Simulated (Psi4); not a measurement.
**Run report: BCl3 (charge −1), single-point calculation**

The run: single-point calculation of BCl3, charge −1, multiplicity 2. Method and program: MN15/def2-SVP, UKS (Psi4 1.11).

The geometry is that of the parent species in another charge or spin state. The geometry comes from this level: PBE0-D4/def2-TZVP.

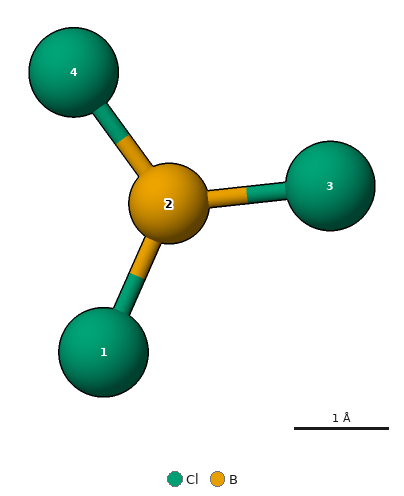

Figure 1. The structure as given in the input (ball-and-stick view, seen on its broad side; atoms are numbered from 1 in the order of the input). Bond lengths as drawn: B–Cl 1.74 Å.

Input (job.in):
```
memory 1600 mb

molecule mol {
  -1 2
  Cl    -0.48739816     0.97593016     3.09601390
  B      0.00000000     0.00000000    -0.00001890
  Cl     1.78014091    -2.68919366    -0.61227126
  Cl    -1.29276164     1.71324460    -2.48370484
  units au
  symmetry c1
}

set {
  basis def2-SVP
  reference uks
  puream true
  scf_type pk
  dft_radial_points 99
  dft_spherical_points 590
  maxiter 100
}

result, w = energy("mn15", return_wfn=True)
```

Run on 1 thread of Intel Xeon @ 2.50GHz (Skylake/Cascade Lake), 16 GiB of memory available, shared host.

Run as:
```bash
psi4 -n 1 job.in job.out
```

What the program printed:
```
Psi4 1.11 release

   => Loading Basis Set <=

    Name: DEF2-SVP
    Role: ORBITAL
    Keyword: BASIS

         ---------------------------------------------------------
                                   SCF
                              UKS Reference
                        1 Threads,   1525 MiB Core
         ---------------------------------------------------------

  ==> Geometry <==

    Molecular point group: c1
    Full point group: C1

    Geometry (in Bohr), charge = -1, multiplicity = 2:

       Center              X                  Y                   Z               Mass
    ------------   -----------------  -----------------  -----------------  -----------------
         CL          -0.487392461370     0.975935861647     3.096004291766    34.968852682000
         B            0.000005698630     0.000005701647    -0.000028508234    11.009305360000
         CL           1.780146608630    -2.689187958353    -0.612280868234    34.968852682000
         CL          -1.292755941370     1.713250301647    -2.483714448234    34.968852682000

  Running in c1 symmetry.

  Rotational constants: A =      0.10651  B =      0.10651  C =      0.05325 [cm^-1]
  Rotational constants: A =   3193.14334  B =   3193.02928  C =   1596.54315 [MHz]
  Nuclear repulsion =  230.173161837595160

  Charge       = -1
  Multiplicity = 2
  Electrons    = 57
  Nalpha       = 29
  Nbeta        = 28

  ==> Algorithm <==

  SCF Algorithm Type is PK.
  DIIS enabled.
  MOM disabled.
  Fractional occupation disabled.
  Guess Type is SAD.
  Energy threshold   = 1.00e-06
  Density threshold  = 1.00e-06
  Integral threshold = 1.00e-12

  ==> Primary Basis <==

  Basis Set: DEF2-SVP
    Blend: DEF2-SVP
    Number of shells: 30
    Number of basis functions: 68
    Number of Cartesian functions: 72
    Spherical Harmonics?: true
    Max angular momentum: 2

  ==> DFT Potential <==

   => LibXC <=

    Version 7.1.2

   => Composite Functional: MN15 <=

   MN15 Hybrid Meta-GGA Exchange-Correlation Functional

    Deriv               =              1
    GGA                 =           TRUE
    Meta                =           TRUE

    Exchange Hybrid     =           TRUE
    MP2 Hybrid          =          FALSE

   => Exchange Functionals <=

    1.0000   XC_HYB_MGGA_X_MN15

   => Exact (HF) Exchange <=

    0.4400               HF

   => Correlation Functionals <=

    1.0000   XC_MGGA_C_MN15

   => LibXC Density Thresholds  <==

    XC_MGGA_C_MN15:  1.00E-15
    XC_HYB_MGGA_X_MN15:  1.00E-15

   => Molecular Quadrature <=

    Radial Scheme          =       TREUTLER
    Pruning Scheme         =           NONE
    Nuclear Scheme         =       TREUTLER

    Blocking Scheme        =         OCTREE
    BS radius alpha        =              1
    Pruning alpha          =              1
    Radial Points          =             99
    Spherical Points       =            590
    Total Points           =         216354
    Total Blocks           =           1682
    Max Points             =            256
    Max Functions          =             62
    Weights Tolerance      =       1.00E-15

  ==> Integral Setup <==

  Using in-core PK algorithm.
   Calculation information:
      Number of atoms:                   4
      Number of AO shells:              30
      Number of primitives:             66
      Number of atomic orbitals:        72
      Number of basis functions:        68

      Integral cutoff                 1.00e-12
      Number of threads:                 1

  Performing in-core PK
  Using 5506062 doubles for integral storage.
  We computed 91936 shell quartets total.
  Whereas there are 108345 unique shell quartets.

  ==> DiskJK: Disk-Based J/K Matrices <==

    J tasked:                  Yes
    K tasked:                  Yes
    wK tasked:                  No
    Memory [MiB]:              322
    Schwarz Cutoff:          1E-12

  Cached 100.0% of DFT collocation blocks in 0.803 [GiB].

  Minimum eigenvalue in the overlap matrix is 1.7424871365E-02.
  Reciprocal condition number of the overlap matrix is 4.7712217483E-03.
    Using symmetric orthogonalization.

  ==> Pre-Iterations <==

  SCF Guess: Superposition of Atomic Densities via on-the-fly atomic UHF (no occupation information).

   -------------------------
    Irrep   Nso     Nmo
   -------------------------
     A         68      68
   -------------------------
    Total      68      68
   -------------------------

  ==> Iterations <==

                        Total Energy        Delta E     RMS |[F,P]|

   @UKS iter SAD: -1404.68404728930591   -1.40468e+03   0.00000e+00
   @UKS iter   1: -1404.59229863183600    9.17487e-02   6.09457e-03 DIIS/ADIIS
   @UKS iter   2: -1404.63587375409202   -4.35751e-02   4.56994e-03 DIIS/ADIIS
   @UKS iter   3: -1404.68540743379344   -4.95337e-02   9.07210e-04 DIIS/ADIIS
   @UKS iter   4: -1404.68740811172597   -2.00068e-03   1.53416e-04 DIIS/ADIIS
   @UKS iter   5: -1404.68750340795600   -9.52962e-05   2.96131e-05 DIIS
   @UKS iter   6: -1404.68750984414282   -6.43619e-06   7.75229e-06 DIIS
   @UKS iter   7: -1404.68751034253205   -4.98389e-07   1.05262e-06 DIIS
   @UKS iter   8: -1404.68751035327705   -1.07450e-08   1.45525e-07 DIIS
  Energy and wave function converged.

  ==> Post-Iterations <==

   Electrons on quadrature grid:
      Nalpha   =   29.0000001528 ; deviation = 1.528e-07
      Nbeta    =   28.0000001661 ; deviation = 1.661e-07
      Ntotal   =   57.0000003189 ; deviation = 3.189e-07

   @Spin Contamination Metric:   3.961749525E-03
   @S^2 Expected:                7.500000000E-01
   @S^2 Observed:                7.539617495E-01
   @S   Expected:                5.000000000E-01
   @S   Observed:                5.000000000E-01

    Orbital Energies [Eh]
    ---------------------

    Alpha Occupied:

       1A   -100.094756     2A   -100.094754     3A   -100.094651
       4A     -8.943149     5A     -8.943147     6A     -8.942955
       7A     -6.966829     8A     -6.966828     9A     -6.966790
      10A     -6.958794    11A     -6.958793    12A     -6.958788
      13A     -6.958376    14A     -6.958357    15A     -6.958355
      16A     -6.518228    17A     -0.673192    18A     -0.624519
      19A     -0.624517    20A     -0.314891    21A     -0.249616
      22A     -0.249614    23A     -0.213525    24A     -0.153774
      25A     -0.153770    26A     -0.149966    27A     -0.149964
      28A     -0.119876    29A      0.099124

    Alpha Virtual:

      30A      0.318859    31A      0.405274    32A      0.425613
      33A      0.425621    34A      0.496117    35A      0.496119
      36A      0.511286    37A      0.842813    38A      0.842815
      39A      0.846660    40A      0.860039    41A      0.860043
      42A      0.922718    43A      0.922724    44A      0.987282
      45A      1.000399    46A      1.017894    47A      1.017896
      48A      1.023395    49A      1.023397    50A      1.025777
      51A      1.033989    52A      1.057597    53A      1.115828
      54A      1.115831    55A      1.157193    56A      1.157200
      57A      1.243631    58A      1.296687    59A      1.304995
      60A      1.305005    61A      1.384230    62A      1.549768
      63A      1.549781    64A      1.637799    65A      1.637810
      66A      1.735784    67A      1.910609    68A      1.910618

    Beta Occupied:

       1A   -100.094491     2A   -100.094490     3A   -100.094386
       4A     -8.942809     5A     -8.942808     6A     -8.942613
       7A     -6.966858     8A     -6.966857     9A     -6.966817
      10A     -6.958601    11A     -6.958600    12A     -6.958595
      13A     -6.957492    14A     -6.957475    15A     -6.957473
      16A     -6.510633    17A     -0.666694    18A     -0.621158
      19A     -0.621156    20A     -0.298432    21A     -0.242213
      22A     -0.242211    23A     -0.192462    24A     -0.152931
      25A     -0.152927    26A     -0.141243    27A     -0.141242
      28A     -0.119181

    Beta Virtual:

      29A      0.281662    30A      0.353020    31A      0.429202
      32A      0.431653    33A      0.431660    34A      0.503638
      35A      0.503641    36A      0.586583    37A      0.844271
      38A      0.844272    39A      0.862071    40A      0.881768
      41A      0.881772    42A      0.920817    43A      0.920823
      44A      0.983042    45A      1.002777    46A      1.019504
      47A      1.019506    48A      1.024753    49A      1.024754
      50A      1.027361    51A      1.054748    52A      1.068053
      53A      1.123589    54A      1.123592    55A      1.151973
      56A      1.151979    57A      1.243028    58A      1.306797
      59A      1.306807    60A      1.314030    61A      1.432070
      62A      1.618608    63A      1.618619    64A      1.633248
      65A      1.633259    66A      1.801461    67A      1.919894
      68A      1.919903

    Final Occupation by Irrep:
              A
    DOCC [    28 ]
    SOCC [     1 ]
    NA   [    29 ]
    NB   [    28 ]

  @UKS Final Energy: -1404.68751035327705

   => Energetics <=

    Nuclear Repulsion Energy =            230.1731618375951598
    One-Electron Energy =               -2411.7857231584748661
    Two-Electron Energy =                 827.5326947381219043
    DFT Exchange-Correlation Energy =     -50.6076437705191680
    Empirical Dispersion Energy =           0.0000000000000000
    VV10 Nonlocal Energy =                  0.0000000000000000
    Total Energy =                      -1404.6875103532770481

  UHF NO Occupations:
  HONO-2 :   27  A 1.9996516
  HONO-1 :   28  A 1.9989531
  HONO-0 :   29  A 1.0000000
  LUNO+0 :   30  A 0.0010469
  LUNO+1 :   31  A 0.0003484
  LUNO+2 :   32  A 0.0002551
  LUNO+3 :   33  A 0.0002551

Computation Completed

Properties will be evaluated at   0.000000,   0.000000,   0.000000 [a0]

Properties computed using the SCF density matrix

 Multipole Moments:

 ------------------------------------------------------------------------------------
     Multipole            Electronic (a.u.)      Nuclear  (a.u.)        Total (a.u.)
 ------------------------------------------------------------------------------------

 L = 1.  Multiply by 2.5417464519 to convert [e a0] to [Debye]
 Dipole X            :         -0.0000264           -0.0000020           -0.0000284
 Dipole Y            :          0.0000235           -0.0000020            0.0000215
 Dipole Z            :         -0.0000263            0.0000100           -0.0000163
 Magnitude           :                                                    0.0000392

 ------------------------------------------------------------------------------------

	total time  =         15 seconds =       0.25 minutes

    Psi4 run time: 0:00:14.54
```

Key numbers:

```tsv
quantity	value
outcome	converged
total energy	−1404.687510 hartree
basis functions	68
⟨S²⟩	0.754
wall time	16 s
peak memory	1.1 GiB
```

Notes:

Further notes kept with the run: unbound anion.
